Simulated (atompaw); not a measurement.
# Pseudopotential generation for samarium: PAW (atompaw), PBE

Do these settings give a usable potential? It is generated, then checked for scattering, ghosts and hardness.

The numbers are computed with atompaw 4.2.0.5 (PBE, scalar-relativistic, spin-unpolarised reference atom).

3 further runs of the same task are left out: 1 that didn't finish, 2 set aside as unsound or not needed.

### Step 1. The atom and the settings

Typed settings, in words:

```
element                 : samarium (Sm, Z = 62)
type                    : PAW
frozen core             : [Kr] 4d10
valence charge          : 16
reference configuration : 4f6 5s2 5p6 5d0 6s0.5 6p0 (charge +1.5)
partial waves           : 5s (bound): rc 2.72 bohr; 6s (bound): rc 3.00 bohr; 5p (bound): rc 2.10 bohr; 6p (bound, empty): rc 2.40 bohr; 5d (bound, empty): rc 3.00 bohr; 5d channel at 0.8 Ry: rc 3.00 bohr; 4f (bound): rc 0.95 bohr; 4f channel at 1.4 Ry: rc 0.95 bohr
local potential         : ultrasoft scheme with l = 4 at 0.5 Ry, radius 2.10 bohr
core correction         : smooth core density matched at 2.15 bohr
augmentation charge     : sinc compensation charge, radius 2.50 bohr; PAW radius 3.00 bohr; waves and projectors: custom polynom vanderbiltortho
```

An earlier all-electron run gives the scale for the radii.

All-electron outer shells of the reference configuration (PBE, scalar-relativistic, ld1.x):

```
shell  level (eV)  outermost node (bohr)  outermost maximum (bohr)
   4p     -257.00                   0.30                      0.56
   4d     -138.34                   0.28                      0.59
   5s      -52.92                   0.69                      1.27
   5p      -32.84                   0.74                      1.43
   4f      -12.02                      –                      0.61
   6s      -11.07                   1.68                      3.31
   5d      -10.32                   0.84                      2.06
   6p       -7.59                   2.00                      4.15
```

### Step 2. Generation

Contents of Sm.input:

```
Sm 62
GGA-PBE scalarrelativistic loggrid 2001 logderivrange -6 5 276
6 6 5 4 0 0
6 0 0.5
6 1 0
5 2 0
4 3 6
0 0 0
c
c
c
c
v
v
c
c
c
v
v
c
c
v
v
3
3.00 2.50 2.10 2.15
n
n
y
0.8
n
y
1.4
n
custom polynom vanderbiltortho sinc
4 0.5 ultrasoft
2.72
3.00
2.10
2.40
3.00
3.00
0.95
0.95
PWSCFOUT
UPFDX 0.0125d0 UPFXMIN -7.d0 UPFZMESH 62.d0
END
```

On the command line:

```
$ atompaw < Sm.input > Sm.log
```

What the program wrote to the file Sm (summary file):

```text
 Completed calculations for Sm (AE)

 Exchange-correlation type: GGA, Perdew-Burke-Ernzerhof

 Radial integration grid is logarithmic 
 r0 =   1.0892634E-04 h =   6.7534333E-03   n =      2001 rmax =   8.0000000E+01

 Scalar relativistic calculation

 AEatom converged in  32 iterations
   nz     =  62.00
   delta  =       2.299001126391E-14

 All Electron Orbital energies:         
  n  l      occupancy      energy
  1  0      2.0000000E+00 -3.4316415E+03
  2  0      2.0000000E+00 -5.6134739E+02
  3  0      2.0000000E+00 -1.2353300E+02
  4  0      2.0000000E+00 -2.5107422E+01
  5  0      2.0000000E+00 -3.8895040E+00
  6  0      5.0000000E-01 -8.1366332E-01
  2  1      6.0000000E+00 -5.0078654E+02
  3  1      6.0000000E+00 -1.0460427E+02
  4  1      6.0000000E+00 -1.8888862E+01
  5  1      6.0000000E+00 -2.4138367E+00
  6  1      0.0000000E+00 -5.5802324E-01
  3  2      1.0000000E+01 -7.8992328E+01
  4  2      1.0000000E+01 -1.0167698E+01
  5  2      0.0000000E+00 -7.5835228E-01
  4  3      6.0000000E+00 -8.8342537E-01

 Total energy
   Total                    :   -20853.63066920987330

 ---
 Completed calculations for Sm (SC)

 Exchange-correlation type: GGA, Perdew-Burke-Ernzerhof

 Radial integration grid is logarithmic 
 r0 =   1.0892634E-04 h =   6.7534333E-03   n =      2001 rmax =   8.0000000E+01

 Scalar relativistic calculation

 SCatom converged in   5 iterations
   nz     =  62.00
   delta  =       8.187546404418E-17

 Valence Electron Orbital energies:         
  n  l      occupancy      energy
   5  0      2.0000000E+00 -3.8895040E+00
   6  0      5.0000000E-01 -8.1366333E-01
   5  1      6.0000000E+00 -2.4138367E+00
   6  1      0.0000000E+00 -5.5802324E-01
   5  2      0.0000000E+00 -7.5835228E-01
   4  3      6.0000000E+00 -8.8342537E-01

 Total energy
   Total                    :   -20853.63066921266727
   Valence                  :     -603.04030752838082

 PAW parameters: 
       lmax =            3
         rc =    3.0036347465589861     
        irc =         1515
   rc_shape =    2.5029578784114674     
    rc_vloc =    2.1141003308290651     
    rc_core =    2.1573717099735883     
   Vloc: Non norm-conserving form with l= 4;e=   5.0000E-01
   Projector type: polynomial pseudization + Vanderbilt ortho.
   Sinc^2 compensation charge shape zeroed at   2.5030E+00

 Number of basis functions     8
 No.   n  nodes  l      Energy         Cp coeff         Occ
  1    5    4    0   -0.3889504E+01  0.5092535E+00  0.2000000E+01
  2    6    5    0   -0.8136633E+00  0.6396834E+01  0.5000000E+00
  3    5    3    1   -0.2413837E+01  0.6793951E+01  0.6000000E+01
  4    6    4    1   -0.5580232E+00  0.7733844E+02  0.0000000E+00
  5    5    2    2   -0.7583523E+00  0.2968367E+01  0.0000000E+00
  6  999    3    2    0.8000000E+00  0.6634600E+00  0.0000000E+00
  7    4    0    3   -0.8834254E+00 -0.6385384E+01  0.6000000E+01
  8  999    1    3    0.1400000E+01 -0.1451876E+02  0.0000000E+00

 Eigenvalues of overlap operator (in the basis of projectors):
    1        7.84160620E-01
    2        9.52960720E-01
    3        1.26536346E+00
    4        1.78760244E+00
    5        4.25731023E+01
    6        6.29068627E+01
    7        3.78328793E+02
    8        7.95099975E+02

 Orbital leakage outside PAW augmentation regions
   orb  is_core?  %out_of_sphere
   1 0    T           0.00
   2 0    T           0.00
   3 0    T           0.00
   4 0    T           0.00
   5 0    F           0.49
   6 0    F          72.73
   2 1    T           0.00
   3 1    T           0.00
   4 1    T           0.00
   5 1    F           2.62
   6 1    F          89.05
   3 2    T           0.00
   4 2    T           0.00
   5 2    F          32.56
   4 3    F           1.31

 Summary of PAW energies
   Total valence energy     :   -603.04042182006162
   Smooth energy            :     66.96720927028051
   One center               :   -670.00763109034210
   Smooth kinetic           :    101.87094689525713
   Vloc energy              :    -23.81213016117005
   Smooth exch-corr         :    -15.90250503031600
   One-center xc            :   -454.17921435997226
```

It took 8.8 s on 1 thread, shared host.

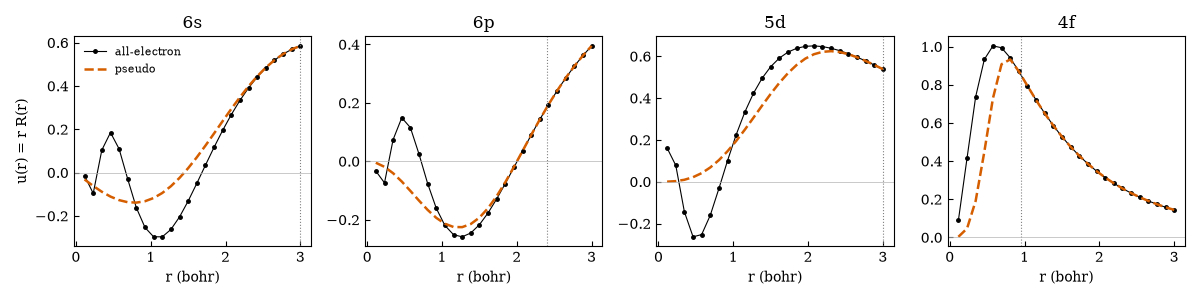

All-electron and pseudo partial waves (6s, 6p, 5d, 4f), with the matching radii dotted. The curves join 26 sampled radii, too few to resolve the innermost nodes.

### Step 3. Does it scatter like the atom?

Taken from the files of the generation run. The phase is arctan(r·u′/u) with u = r·R, unwrapped, with energies in Ry. A pole is an energy at which the radial function vanishes at the test radius. The pseudo phase is shifted by a multiple of π to meet the all-electron one at the reference energy. Levels narrower than the energy grid can be missing from the poles. The last column is the largest difference on the grid between −1 and +1 Ry.

| channel | radius (bohr) | reference (Ry) | poles AE | poles PS | window around the reference with phases within 0.05 rad (Ry) | largest difference near zero (rad) |
| --- | --- | --- | --- | --- | --- | --- |
| s | 3.00 | -0.81 | -3.84, 1.78 | -3.84, 1.40, 4.13 | below 1.6 | 0.025 |
| p | 3.00 | -0.56 | -2.25, 3.03 | -2.25, 2.92 | below 4.4 | 0.005 |
| d | 3.00 | -0.76 | -0.04 | -0.04 | the whole range | 0.000 |
| f | 3.00 | -0.88 | -0.84, 2.63 | -0.84, 2.62 | below 4.5 | 0.001 |

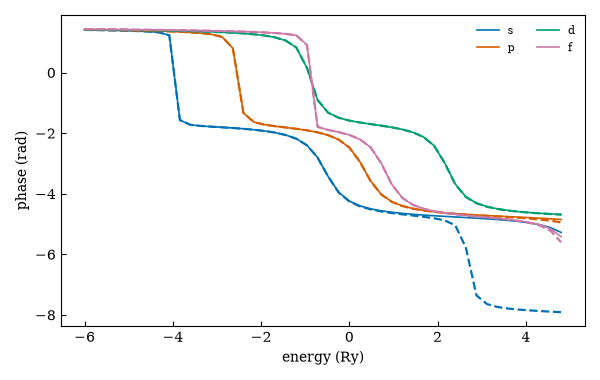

All-electron (solid) and pseudo (dashed) phases against energy.

### Step 4. Plane-wave convergence, by spherical Bessel functions

A separate test, outside the generator: the pseudo-atom's Hamiltonian at the reference potential is diagonalised in spherical Bessel functions j_l(qr) that vanish at 20 bohr, with q² up to the cutoff.

All-electron valence levels (Ry): 5s -3.8895, 6s -0.8137, 5p -2.4138, 6p -0.5580, 5d -0.7584, 4f -0.8834. The lowest levels of each channel (Ry) by cutoff; the last column sums, over occupied levels, occupation times the distance from the level at 400 Ry. A positive value at high cutoff is not a bound level.

```tsv
cutoff (Ry)	s #1	s #2	p #1	p #2	d #1	f #1	Σ f·Δε (mRy)
8	-3.8888	-0.8135	-2.3078	-0.5500	-0.7551	-0.1948	4769.1
25	-3.8895	-0.8137	-2.4137	-0.5580	-0.7583	-0.1968	4119.9
50	-3.8895	-0.8137	-2.4138	-0.5580	-0.7583	-0.1999	4100.6
100	-3.8895	-0.8137	-2.4138	-0.5580	-0.7583	-0.8115	431.0
180	-3.8895	-0.8137	-2.4138	-0.5580	-0.7583	-0.8781	31.4
230	-3.8895	-0.8137	-2.4138	-0.5580	-0.7583	-0.8828	3.5
400	-3.8895	-0.8137	-2.4138	-0.5580	-0.7583	-0.8833	0.0
```

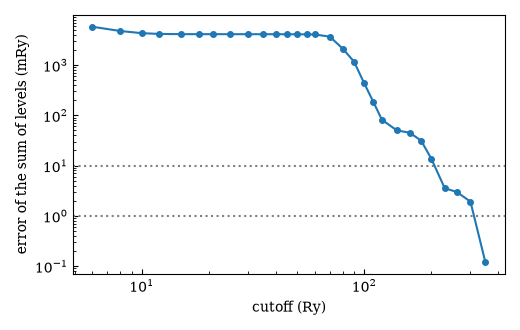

Occupation-weighted error of the valence levels against the cutoff; the dotted lines mark 10 and 1 mRy.

The sum stays within 10 mRy from 230 Ry and within 1 mRy only somewhere over 300 Ry. The sum leaves out empty levels, which can need more. Ghost test: no level below the all-electron spectrum of its channel (s, p, d, f tested).

### Step 5. What came out

| quantity | value |
| --- | --- |
| cutoffs for 10 and 1 mRy, occupied levels | 230 Ry and over 300 Ry |
| bound ghosts | none found |
| largest phase difference near zero energy, channels read | 0.025 rad |
| lowest eigenvalue of the overlap (Bessel basis) | 0.666 (s) |
| share of valence orbitals outside the PAW sphere | 5s 0 %, 6s 73 %, 5p 3 %, 6p 89 %, 5d 33 %, 4f 1 % |
| UPF file | written |

In words: The potential is very hard: the looser tolerance needs 230 Ry. The tighter tolerance needs over 300 Ry, and converged work needs a cutoff nearer that. The slowest occupied level is 4f: taken alone it needs 230 Ry to come within 1 mRy, against 15 Ry for 5p. No bound ghost shows below the valence levels. Near zero energy the phases of the channels with partial waves agree within 0.025 rad. All of this concerns the isolated atom, not yet a solid.
